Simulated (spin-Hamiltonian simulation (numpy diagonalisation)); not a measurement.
# Magnetic moment of a nitrogen-centred radical against temperature and field

Computed from a spin Hamiltonian for a nitrogen-centred radical in a powder, as isolated centres without exchange between them. Spin S = 1/2; g = 2.0063, 2.0053 and 2.0022 along x, y and z. χ is taken as moment over field at 1 T.

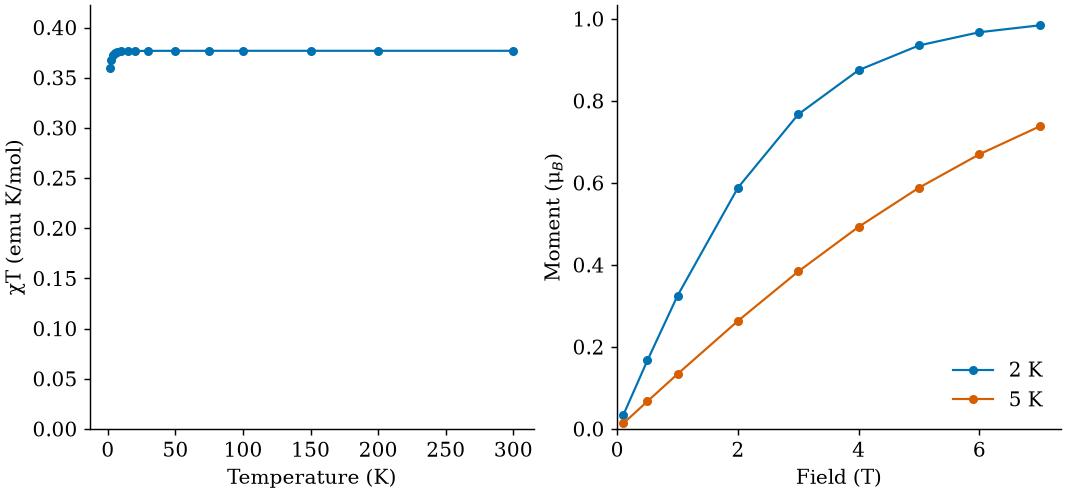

At 300 K χT is 0.377 emu K/mol, an effective moment of 1.74 μ_B. Free spins with S = 1/2 and these g values give the same: N_A μ_B² g² S(S + 1)/3k_B = 0.377. On cooling to 1.8 K it falls by 4.4 %. The field of 1 T used here begins to saturate the spins at such temperatures, which accounts for it. At 2 K and 7 T the moment is 0.98 μ_B, close to the saturation value g S = 1.00 μ_B.
